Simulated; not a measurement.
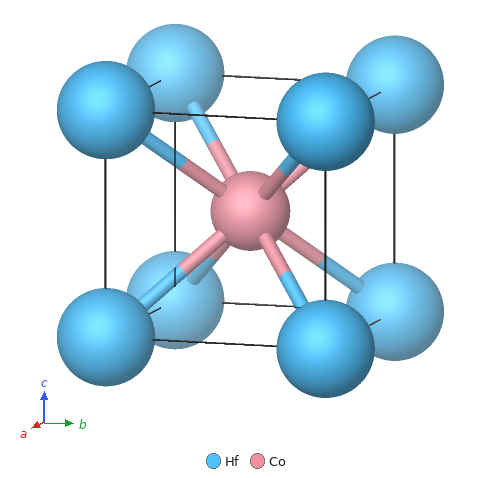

The image is a ball-and-stick drawing of a crystal, viewed slightly off an axis. The parallelepiped is the conventional unit cell.

Cell dimensions are a = 3.16 Å, b = 3.16 Å, c = 3.16 Å, α = 90.00°, β = 90.00°, γ = 90.00°.

Sticks mark Co–Hf up to 3.07 Å (cut-off distances).

Work out the formula from the picture.

Answer. HfCo. The cell holds 1 Hf, 1 Co, counting shared atoms by their share.

Give the space group.

Answer. Pm-3m (No. 221), with Hf on 1a and Co on 1b.

What is the name of this structure type?

Answer. Caesium chloride (CsCl, B2) type.

How is Co coordinated?

Answer. Eight Hf in a cubic arrangement at about 2.7 Å. Not all metal-metal contacts are counted.

How do the bonded atoms link up through the crystal?

Answer. The bonds build a three-dimensional framework.

Origin of the cell: a structure type known for this compound. Earlier steps of the study may have refined or changed the cell and positions. A calculation with the program used it as input.

The PBE single point behind this (4 atoms in its input) took 21 s (wall time) on 4 threads of Intel Xeon Platinum 8488C (Sapphire Rapids), with a peak memory of 1 GiB. The host was shared, so the time is rough. The program was a development build.
